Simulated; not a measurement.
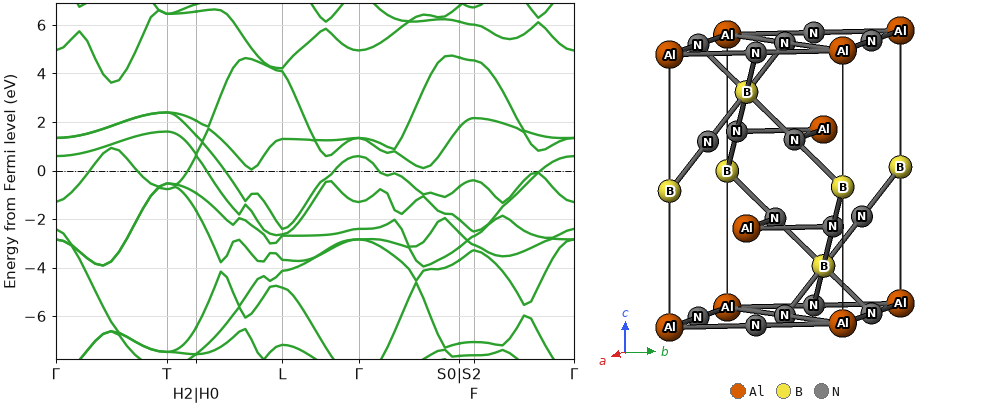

Band structure of AlBN3, space group R-3m, 5 atoms in the cell, beside the structure. DFT PBE, scalar-relativistic, plane waves, PAW, no spin polarisation, 12×12×12 k mesh, 420 eV cutoff, Gaussian smearing of 0.1 eV. Energies are counted from the Fermi level.

A metal: 2 bands cross the Fermi level along this path. Bands cross the Fermi level on Γ–T, T–H2, H0–L, L–Γ, Γ–S0 and F–Γ, and not on S2–F. At Γ the nearest levels lie 1.30 eV below and 0.59 eV above the Fermi level.

The structure is an invented one, so it need not be a known or stable phase. The electron count is odd and the run has no spin polarisation, so a magnetic state may lie lower.

Time and hardware: the PBE single point behind this (5 atoms in its input) took 58 s of wall time on one thread of AMD EPYC 7R43 (Zen 3), with a peak memory of 0.49 GiB. The host was shared with other jobs. The program was a development build.
